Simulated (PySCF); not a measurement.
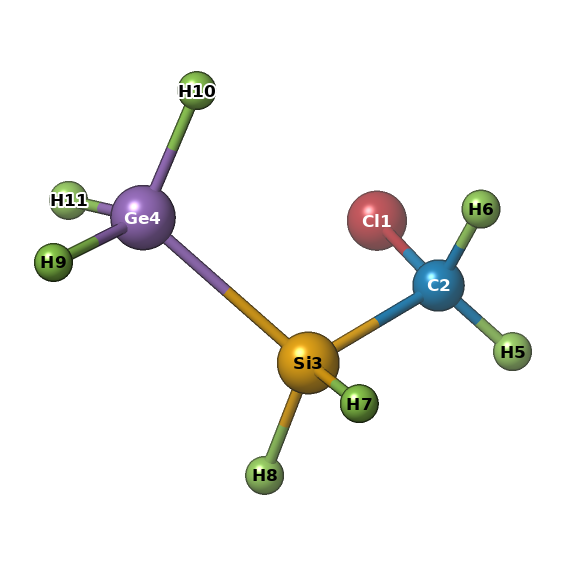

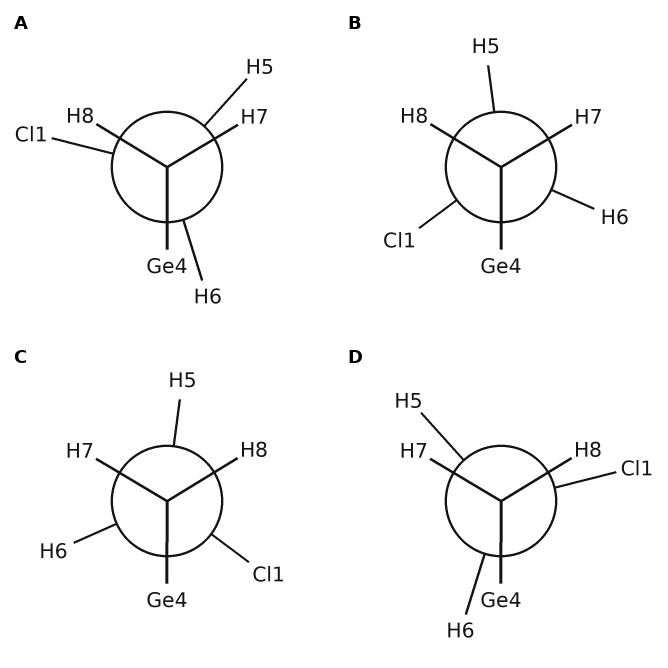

Depth is shown by fading: the farther an atom, the more it takes the colour of the background. Bonds that would overlap in a projection are set slightly apart. Computed geometry: PBE0-D3(BJ)/def2-SVP optimisation. No frequency run is at hand to confirm it as a minimum.

Which Newman projection shows the view along Si3–C2, with Si3 in front?

C. The torsion angle Ge4–Si3–C2–Cl1 is −53°, synclinal (gauche).

The PBE0-D3(BJ)/def2-SVP geometry optimisation behind this (11 atoms in its input) needed 50 s of wall time on one thread of Arm Neoverse V1, with a peak memory of 0.5 GiB. The host was shared with other jobs, which can slow a run.
